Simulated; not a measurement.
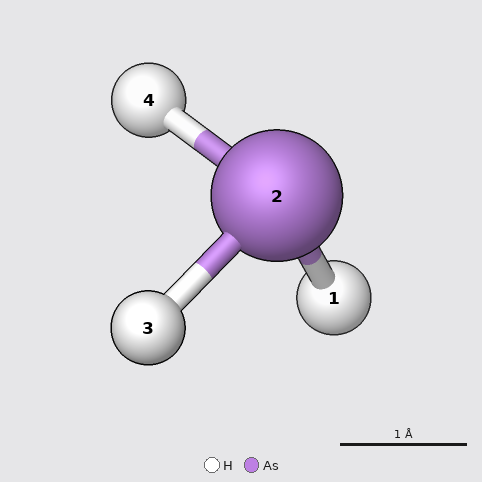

Orthographic view with a scale bar. The geometry was computed by an optimisation with PBE0-D4/def2-TZVP.

Reconstruct the coordinates (Å) as seen: x to the right, y up, z towards the viewer, origin at the mean of the atomic positions.

```xyz
4
AsH3
H    0.85  -0.54  -0.79
As   0.40   0.28   0.41
H   -0.63  -0.78   0.80
H   -0.62   1.04  -0.42
```

Timing: the PBE0-D4/def2-TZVP relaxation behind this (4 atoms in its input) needed 1.1 s of wall time on 8 threads of Arm Neoverse V1. The host was shared, and the program was a development build.
